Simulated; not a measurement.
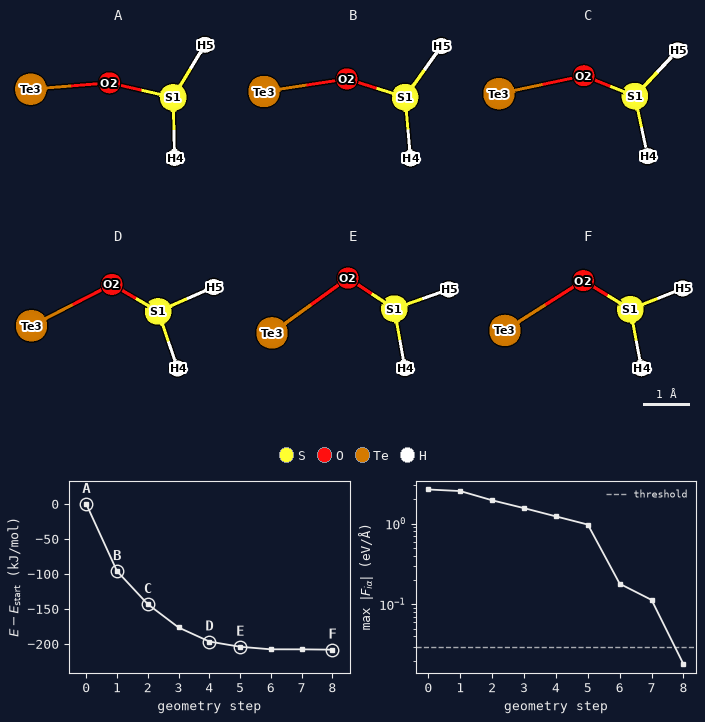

Frames of a relaxation of H2TeSO, marked on the history of the run. The picture is a ball-and-stick view, seen face on.

It is one of the separated reactants of a reaction.

Method: RKS PBE-D4/def2-SVP. Set-up: force threshold 0.03 eV/Å; at most 250 steps.

### Describe the path.

H5 moves most after the best rigid fit: 0.65 Å. Largest moves by element: H 0.65 Å, O 0.53 Å, S 0.48 Å, Te 0.47 Å. Near-neighbour distances that change, for instance: S1–Te3 3.164 → 2.826 Å, O2–Te3 1.994 → 2.204 Å, S1–H5 1.360 → 1.431 Å, S1–O2 1.648 → 1.601 Å. Among the angles between lasting bonds that change: H4–S1–H5 146.8° → 90.6°, S1–O2–Te3 120.4° → 94.6°, O2–S1–H5 105.7° → 94.8°. Over 8 geometry steps the energy falls by 208.0 kJ/mol. The largest force component goes from 2.6 to 0.018 eV/Å. From step 0 to 1: S1 moves most (0.19 Å), energy −95.8 kJ/mol. From step 1 to 2: S1 moves most (0.20 Å), energy −47.2 kJ/mol. From step 2 to 4: H5 moves most (0.38 Å), energy −53.4 kJ/mol. From step 4 to 5: Te and H atoms move most (0.20 Å), energy −7.46 kJ/mol. From step 5 to 8: O2 moves most (0.07 Å), energy −4.13 kJ/mol.

```csv
step,"E − E(0), kJ/mol","largest force component, eV/Å"
0,0.00,2.6459
1,-95.84,2.5294
2,-143.03,1.9432
3,-176.28,1.5541
4,-196.40,1.2283
5,-203.86,0.9724
6,-207.48,0.1798
7,-207.52,0.1133
8,-207.99,0.0181
```

The run behind this (5 atoms in its input) took 4.5 s (wall time) on 2 threads of AMD EPYC 9B45. The command was `dft run in.yaml --threads 2 --pin off --events-out ev --progress --plain --max-ram 4352MiB`. The host was shared, so the time is rough. The program was a development build.
